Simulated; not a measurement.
**Sr₈Ca₂Ti₆O₂₄: single-point calculation (part 1 of 2)**

The run: single-point calculation of Sr₈Ca₂Ti₆O₂₄ (defect cell, 40 atoms in the cell). Method and program: DFT, r2SCAN, PAW, plane waves.

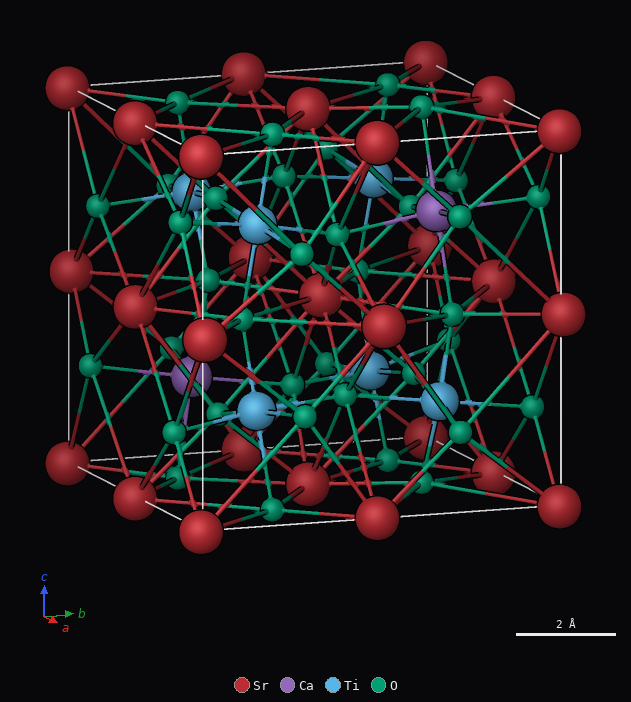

*The structure as given in the input (ball-and-stick view of the cell of the calculation, seen slightly off an axis).*

### Input
```yaml
crystal:
  lattice:
    - [7.782821, 0.000000, 0.000000]
    - [0.000000, 7.782821, 0.000000]
    - [0.000000, 0.000000, 7.782821]
  atoms:
    - { symbol: Sr, position: [0.010694, 0.991930, 0.998620] }
    - { symbol: Sr, position: [0.985382, 0.012758, 0.504393] }
    - { symbol: Sr, position: [0.015466, 0.482159, 0.003286] }
    - { symbol: Sr, position: [0.983878, 0.512677, 0.506290] }
    - { symbol: Sr, position: [0.513395, 0.993193, 0.996957] }
    - { symbol: Sr, position: [0.485432, 0.004681, 0.501789] }
    - { symbol: Sr, position: [0.504458, 0.479312, 0.000557] }
    - { symbol: Sr, position: [0.490862, 0.520928, 0.497755] }
    - { symbol: Ca, position: [0.251046, 0.248722, 0.255903], spin: 0.143 }
    - { symbol: Ca, position: [0.747234, 0.747114, 0.754623], spin: 0.143 }
    - { symbol: Ti, position: [0.243608, 0.251488, 0.747701] }
    - { symbol: Ti, position: [0.249218, 0.747888, 0.238191] }
    - { symbol: Ti, position: [0.247491, 0.758318, 0.749244] }
    - { symbol: Ti, position: [0.747320, 0.244727, 0.256141] }
    - { symbol: Ti, position: [0.745276, 0.248474, 0.751240] }
    - { symbol: Ti, position: [0.761134, 0.750997, 0.249989] }
    - { symbol: O, position: [0.223885, 0.220213, 0.983647], spin: 0.143 }
    - { symbol: O, position: [0.306532, 0.274464, 0.521515], spin: 0.143 }
    - { symbol: O, position: [0.272490, 0.787963, 0.000959] }
    - { symbol: O, position: [0.221730, 0.722591, 0.500505] }
    - { symbol: O, position: [0.774729, 0.278733, 0.995689] }
    - { symbol: O, position: [0.724304, 0.212710, 0.498804] }
    - { symbol: O, position: [0.689338, 0.727103, 0.022681], spin: 0.143 }
    - { symbol: O, position: [0.774799, 0.780581, 0.482160], spin: 0.143 }
    - { symbol: O, position: [0.981587, 0.292982, 0.280317], spin: 0.143 }
    - { symbol: O, position: [0.003469, 0.275851, 0.718379] }
    - { symbol: O, position: [0.997599, 0.720335, 0.212617] }
    - { symbol: O, position: [0.015988, 0.711796, 0.790637], spin: 0.143 }
    - { symbol: O, position: [0.519322, 0.222515, 0.207839], spin: 0.143 }
    - { symbol: O, position: [0.502892, 0.222694, 0.779420] }
    - { symbol: O, position: [0.497607, 0.776486, 0.274347] }
    - { symbol: O, position: [0.478769, 0.774324, 0.715521], spin: 0.143 }
    - { symbol: O, position: [0.216353, 0.979231, 0.297677], spin: 0.143 }
    - { symbol: O, position: [0.218386, 0.999302, 0.721728] }
    - { symbol: O, position: [0.283999, 0.518222, 0.222311], spin: 0.143 }
    - { symbol: O, position: [0.271926, 0.498845, 0.777299] }
    - { symbol: O, position: [0.783546, 0.001439, 0.222005] }
    - { symbol: O, position: [0.788958, 0.016135, 0.781446], spin: 0.143 }
    - { symbol: O, position: [0.727356, 0.499414, 0.277493] }
    - { symbol: O, position: [0.723133, 0.479391, 0.705566], spin: 0.143 }
  symmetry: { detect: false }
kpoints:
  mp_grid: { grid: [1, 1, 1], shift: [0.25, 0.25, 0.25] }
hamiltonian:
  xc: r2scan
magnetization:
  spin_polarized: true
scf:
  occupations: { method: fermi_dirac, width: 0.01 }
output:
  forces: true
  eigenvalues: true
  populations: true
  eigenstates: { kpoints: [[0.25, 0.25, 0.25]], e_range: [-6.0, 6.0], localisation: true }
  write_density: true
  write_potential: true
  elf: true
  volumetric_format: npy
```

Hardware: 12 threads of Intel Xeon, 24 GiB of memory available, shared host.

Launch command:
```bash
dft run in.yaml --threads 12 --pin off --max-ram 22800MiB --runs-dir r --events-out ev --progress --plain
```

### The program's output
```
Pseudopotentials: kind: paw
Functional definition: r2SCAN
  parameter k0 = 0.174
  parameter k1 = 0.065
  parameter a1 = 4.9479
  exchange = r2scan_x(k0 = k0, k1 = k1, a1 = a1)
  correlation = r2scan_c
Crystal: 40 atoms, lattice volume = 471.423 Å³
Basis set: ecut = 500 eV, 11981 PW (Γ), exchange–correlation on 240×240×240 points (64 copies of the dense FFT grid, shifted against one another)
Bands: 200, of which v1, the nominal top of the filled ones, is band 158 counted from 1 (157 counted from 0)
Symmetry: 1 space group operations
k-points: 1
Non-local potential: Sr, projectors of the file, l = 0: 3, l = 1: 2, l = 2: 2
Non-local potential: Ca, projectors of the file, l = 0: 3, l = 1: 2, l = 2: 2
Non-local potential: Ti, projectors of the file, l = 0: 3, l = 1: 2, l = 2: 3, l = 3: 1
Non-local potential: O, projectors of the file, l = 0: 2, l = 1: 2, l = 2: 1
PAW form: soft (Blöchl's): semilocal exchange-correlation on the pseudo side does not see the compensation charge
PAW frozen core: Sr, regenerated for the run's functional (the file was generated under x = pbe(κ = 0.804, μ = 0.2195149727645171), c = pbe(β = 0.06672455060314922))
PAW frozen core: Ca, regenerated for the run's functional (the file was generated under x = pbe(κ = 0.804, μ = 0.2195149727645171), c = pbe(β = 0.06672455060314922))
PAW frozen core: Ti, regenerated for the run's functional (the file was generated under x = pbe(κ = 0.804, μ = 0.2195149727645171), c = pbe(β = 0.06672455060314922))
PAW frozen core: O, regenerated for the run's functional (the file was generated under x = pbe(κ = 0.804, μ = 0.2195149727645171), c = pbe(β = 0.06672455060314922))
PAW one-centre angular grid: Sr, 302 points (default); XC on 160 Gauss nodes
PAW one-centre angular grid: Ca, 302 points (default); XC on 160 Gauss nodes
PAW one-centre angular grid: Ti, 590 points (default); XC on 160 Gauss nodes
PAW one-centre angular grid: O, 302 points (default); XC on 160 Gauss nodes
Initial density: superposition of atomic densities (chi_scale 0.1, normalization cell, long waves kept (reshape's long-wave potential 0.04 eV rms))
Starting moments: Σ|m| = 2.002 μB on 14 of 40 sites
Initial wavefunctions: pseudopotential atomic-orbital guess
Functional: x = r2scan, c = r2scan; τ floored in thin density (d = 2e-4 eV/Å³)
SCF iter   1: F=—  HF=-60792.930903 eV  |F-HF|=—  |Δ(HF+E_count)|=         —  Δρ=3.54e-2 (↑3.16e-2 ↓3.54e-2)  dr2=2.57e1  dr2_τ=5.44e-1  dr2_m=1.27e-1  M=2.606 μB ∫|m|=2.677 μB  β_m=0.99  ethr=3.10e-3  ⟨swp⟩=7.0  Hψ=1981  notcnv=0  defer=44
Mixer restart at iter 1: flushing history
preconditioner: auto → Kerker (q_TF=auto, 2.552 Å⁻¹)  [metal: Δε(μ)=0.017 eV  Ē_g=14.486 eV  σ=0.010 eV  W_gap=0.40  n_scr=122 (ndim 8)  ℏωp=26.9 eV  f_vac=0.000  D(μ)=43.42/eV (n_scr^D=514)]
spin=Collinear: Kerker preconditioning applied to the charge; magnetization (m = ρ↑ − ρ↓) channel mixes plain (no charge-response kernel on spin).
SCF iter   2: F=—  HF=-60798.268553 eV  |F-HF|=—  |Δ(HF+E_count)|=    5.34e0  Δρ=2.46e-2 (↑2.23e-2 ↓2.46e-2)  dr2=1.32e1  dr2_τ=9.50e-2  dr2_m=1.98e-1  M=3.952 μB ∫|m|=4.109 μB  β_m=0.48  ethr=3.10e-3  ⟨swp⟩=2.0  Hψ=611  notcnv=0  defer=68  κ⁻¹=1.0e0(r=1)
preconditioner: auto → Resta (q_TF=auto, 2.552 Å⁻¹)  ε∞=4.5  [insulator: Δε(μ)=0.072 eV  Ē_g=14.452 eV  σ=0.010 eV  W_gap=0.95  n_scr=122 (ndim 8)  ℏωp=26.9 eV  f_vac=0.000  D(μ)=6.01/eV (n_scr^D=26)  ε∞_Penn≈4.5]
spin=Collinear: Resta preconditioning applied to the charge; magnetization (m = ρ↑ − ρ↓) channel mixes plain (no charge-response kernel on spin).
SCF iter   3: F=—  HF=-60808.947880 eV  |F-HF|=—  |Δ(HF+E_count)|=    1.07e1  Δρ=1.77e-2 (↑1.31e-2 ↓1.77e-2)  dr2=6.08e0  dr2_τ=3.96e-2  dr2_m=1.51e-1  M=4.000 μB ∫|m|=4.626 μB  β_m=1.00  ethr=3.10e-3  ⟨swp⟩=3.0  Hψ=560  notcnv=0  defer=68  κ⁻¹=1.4e-1(r=2)
SCF iter   4: F=—  HF=-60814.673074 eV  |F-HF|=—  |Δ(HF+E_count)|=    5.73e0  Δρ=8.95e-3 (↑8.61e-3 ↓8.95e-3)  dr2=2.21e0  dr2_τ=1.70e-2  dr2_m=1.93e-2  M=4.000 μB ∫|m|=4.835 μB  β_m=1.00  ethr=1.92e-3  ⟨swp⟩=2.5  Hψ=657  notcnv=0  defer=68  κ⁻¹=1.1e-1(r=3)
SCF iter   5: F=—  HF=-60815.915402 eV  |F-HF|=—  |Δ(HF+E_count)|=    1.24e0  Δρ=5.59e-3 (↑5.57e-3 ↓5.59e-3)  dr2=4.76e-1  dr2_τ=7.54e-3  dr2_m=1.12e-2  M=4.000 μB ∫|m|=4.938 μB  β_m=1.00  ethr=6.99e-4  ⟨swp⟩=3.0  Hψ=644  notcnv=0  defer=68  κ⁻¹=2.4e-2(r=4)
SCF iter   6: F=—  HF=-60815.845256 eV  |F-HF|=—  |Δ(HF+E_count)|=   7.01e-2  Δρ=3.77e-3 (↑3.30e-3 ↓3.77e-3)  dr2=1.65e-1  dr2_τ=3.00e-3  dr2_m=3.45e-3  M=4.000 μB ∫|m|=4.978 μB  β_m=1.00  ethr=1.51e-4  ⟨swp⟩=2.0  Hψ=617  notcnv=0  defer=68  κ⁻¹=5.8e-3(r=5)
SCF iter   7: F=—  HF=-60815.881573 eV  |F-HF|=—  |Δ(HF+E_count)|=         —  Δρ=1.85e-3 (↑1.81e-3 ↓1.85e-3)  dr2=3.93e-2  dr2_τ=9.14e-4  dr2_m=1.31e-3  M=4.000 μB ∫|m|=4.989 μB  β_m=1.00  ethr=5.21e-5  ⟨swp⟩=2.5  Hψ=651  notcnv=0  defer=68
Mixer restart at iter 7: flushing history
SCF iter   8: F=—  HF=-60815.905299 eV  |F-HF|=—  |Δ(HF+E_count)|=   2.37e-2  Δρ=1.40e-3 (↑1.24e-3 ↓1.40e-3)  dr2=2.16e-2  dr2_τ=4.20e-4  dr2_m=3.51e-4  M=4.000 μB ∫|m|=4.975 μB  β_m=1.00  ethr=1.24e-5  ⟨swp⟩=2.0  Hψ=415  notcnv=0  defer=68  κ⁻¹=1.0e0(r=1)
SCF iter   9: F=—  HF=-60815.930134 eV  |F-HF|=—  |Δ(HF+E_count)|=   2.48e-2  Δρ=7.02e-4 (↑5.37e-4 ↓7.02e-4)  dr2=5.25e-3  dr2_τ=9.34e-5  dr2_m=1.40e-4  M=4.000 μB ∫|m|=4.964 μB  β_m=1.00  ethr=6.84e-6  ⟨swp⟩=2.0  Hψ=592  notcnv=0  defer=68  κ⁻¹=8.1e-2(r=2)
SCF iter  10: F=—  HF=-60815.936051 eV  |F-HF|=—  |Δ(HF+E_count)|=   5.92e-3  Δρ=3.78e-4 (↑2.95e-4 ↓3.78e-4)  dr2=1.56e-3  dr2_τ=1.95e-5  dr2_m=3.06e-5  M=4.000 μB ∫|m|=4.963 μB  β_m=1.00  ethr=1.66e-6  ⟨swp⟩=2.0  Hψ=605  notcnv=0  defer=68  κ⁻¹=1.1e-2(r=3)
SCF iter  11: F=—  HF=-60815.936770 eV  |F-HF|=—  |Δ(HF+E_count)|=   7.19e-4  Δρ=1.84e-4 (↑1.73e-4 ↓1.84e-4)  dr2=4.38e-4  dr2_τ=5.69e-6  dr2_m=2.27e-6  M=4.000 μB ∫|m|=4.962 μB  β_m=1.00  ethr=4.93e-7  ⟨swp⟩=2.0  Hψ=583  notcnv=0  defer=68  κ⁻¹=5.0e-3(r=4)
SCF iter  12: F=—  HF=-60815.936876 eV  |F-HF|=—  |Δ(HF+E_count)|=   1.06e-4  Δρ=8.86e-5 (↑7.94e-5 ↓8.86e-5)  dr2=8.77e-5  dr2_τ=1.48e-6  dr2_m=1.75e-6  M=4.000 μB ∫|m|=4.962 μB  β_m=1.00  ethr=1.39e-7  ⟨swp⟩=2.0  Hψ=586  notcnv=0  defer=68  κ⁻¹=1.2e-3(r=5)
SCF iter  13: F=—  HF=-60815.936903 eV  |F-HF|=—  |Δ(HF+E_count)|=   2.68e-5  Δρ=3.70e-5 (↑3.29e-5 ↓3.70e-5)  dr2=1.62e-5  dr2_τ=2.92e-7  dr2_m=6.05e-7  M=4.000 μB ∫|m|=4.962 μB  β_m=1.00  ethr=2.78e-8  ⟨swp⟩=2.0  Hψ=641  notcnv=0  defer=68  κ⁻¹=2.2e-4(r=6)
SCF iter  14: F=—  HF=-60815.936912 eV  |F-HF|=—  |Δ(HF+E_count)|=   9.42e-6  Δρ=2.14e-5 (↑1.73e-5 ↓2.14e-5)  dr2=5.22e-6  dr2_τ=8.52e-8  dr2_m=1.39e-7  M=4.000 μB ∫|m|=4.962 μB  β_m=1.00  ethr=5.13e-9  ⟨swp⟩=2.0  Hψ=585  notcnv=0  defer=68  κ⁻¹=9.0e-5(r=7)
SCF iter  15: F=—  HF=-60815.936915 eV  |F-HF|=—  |Δ(HF+E_count)|=   2.67e-6  Δρ=1.18e-5 (↑9.77e-6 ↓1.18e-5)  dr2=1.60e-6  dr2_τ=2.03e-8  dr2_m=3.05e-8  M=4.000 μB ∫|m|=4.962 μB  β_m=1.00  ethr=1.65e-9  ⟨swp⟩=2.0  Hψ=585  notcnv=0  defer=68  κ⁻¹=2.1e-5(r=8)
SCF iter  16: F=—  HF=-60815.936916 eV  |F-HF|=—  |Δ(HF+E_count)|=   8.86e-7  Δρ=5.55e-6 (↑5.04e-6 ↓5.55e-6)  dr2=3.62e-7  dr2_τ=4.83e-9  dr2_m=6.10e-9  M=4.000 μB ∫|m|=4.962 μB  β_m=1.00  ethr=5.07e-10  ⟨swp⟩=2.0  Hψ=587  notcnv=0  defer=68  κ⁻¹=8.0e-6(r=8)
SCF iter  17: F=—  HF=-60815.936916 eV  |F-HF|=—  |Δ(HF+E_count)|=   1.70e-7  Δρ=3.02e-6 (↑2.49e-6 ↓3.02e-6)  dr2=9.84e-8  dr2_τ=1.31e-9  dr2_m=1.81e-9  M=4.000 μB ∫|m|=4.962 μB  β_m=1.00  ethr=1.15e-10  ⟨swp⟩=2.5  Hψ=658  notcnv=0  defer=68  κ⁻¹=7.8e-6(r=8)
SCF iter  18: F=—  HF=-60815.936916 eV  |F-HF|=—  |Δ(HF+E_count)|=   5.92e-8  Δρ=4.59e-6 (↑1.32e-6 ↓4.59e-6)  dr2=1.84e-7  dr2_τ=2.71e-9  dr2_m=1.70e-8  M=4.000 μB ∫|m|=4.962 μB  β_m=1.00  ethr=3.11e-11  ⟨swp⟩=2.0  Hψ=588  notcnv=0  defer=68  κ⁻¹=1.6e-5(r=8)
SCF iter  19: F=—  HF=-60815.936916 eV  |F-HF|=—  |Δ(HF+E_count)|=   2.68e-9  Δρ=2.90e-6 (↑8.07e-7 ↓2.90e-6)  dr2=6.71e-8  dr2_τ=8.92e-10  dr2_m=6.43e-9  M=4.000 μB ∫|m|=4.962 μB  β_m=1.00  ethr=3.11e-11  ⟨swp⟩=19.0  Hψ=3380  notcnv=0  κ⁻¹=6.2e-6(r=8)
SCF iter  20: F=-60815.936916 eV  HF=-60815.936916 eV  |F-HF|=1.18e-8  |Δ(HF+E_count)|=   1.86e-9  Δρ=1.22e-6 (↑5.04e-7 ↓1.22e-6)  dr2=1.57e-8  dr2_τ=2.28e-10  dr2_m=1.04e-9  M=4.000 μB ∫|m|=4.962 μB  ethr=2.12e-11  ⟨swp⟩=7.5  Hψ=2111  notcnv=0
SCF 1 converged in 20 iterations: F = -60815.936916 eV  dr2 = 1.57e-8
  greatest PAW one-centre occupation: 1.001 electrons in one spin orbital (limit 2), on the Ti atom at site 11 (counted from 0), in its partial waves of l = 1
```

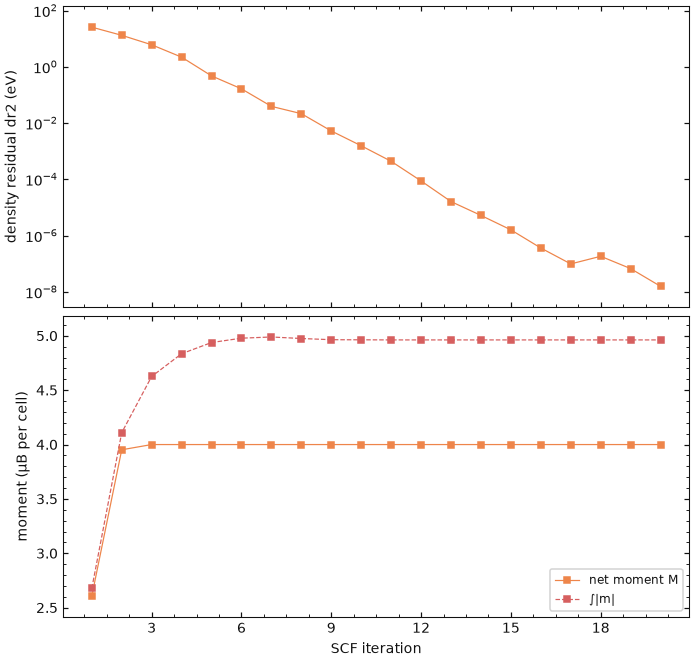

*Convergence of the self-consistent field: density residual dr2 and magnetic moment against the SCF iteration.*

The residual falls almost steadily, with no more than small rises. The net moment goes from 2.6 to 4.0 μB per cell.

```
this state was not tested for a lower state beside it, because the mixer in use, unlike msr1, does not test its closes by its own steps (another_mixer; see scf.mixing.algorithm and scf.lower_state_search)
NSCF: frozen V_eff on 1 k-points
SCF converged after 20 iterations
Magnetization: 4.0000 μB (160.0000 up, 156.0000 down)
Absolute magnetization: 4.9617 μB (∫|ρ↑−ρ↓|, with the PAW one-centre terms)
Spin contamination: 0.0328 ħ² per cell (⟨S²⟩ above its minimum at these occupations)
Per-site moments (μB) at R_I (Å): [(-0.0003573336925167371, 0.9994512326869195), (-9.698995830477444e-5, 1.0009242307915482), (-0.0001494606869473677, 1.0047775277455742), (0.0006783906813269768, 1.0118403832809486), (0.0010913889327228141, 1.0003667875084998), (0.002055042937285232, 1.0090617207277353), (-0.0004825989742353774, 0.9950752912030224), (-0.0005731174213232133, 0.9910073764009808), (0
Free energy (F): -60815.936916 eV
Harris-Foulkes:  -60815.936916 eV  (|F-HF|=1.18e-8)
Internal energy: -60815.935611 eV  (E = F + TS)
```
